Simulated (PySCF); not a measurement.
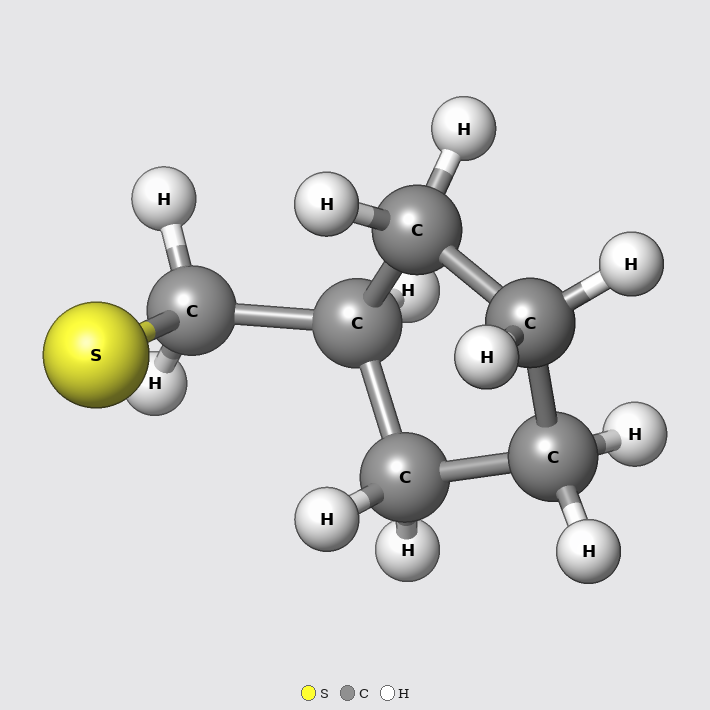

Charge −1, singlet. The geometry was computed by an optimisation with GFN2-xTB. No frequency run is at hand to confirm it as a minimum. Method: B3LYP/def2-SVPD, gas phase (PySCF 2.14.0).

What does the calculation give?

The species is C6H11S(-) (`[S-]CC1CCCC1`).
- mean static polarisability: 115.3 bohr³

The TDDFT B3LYP/def2-SVPD run behind this (18 atoms in its input) took 45 s on one thread (processor not recorded).
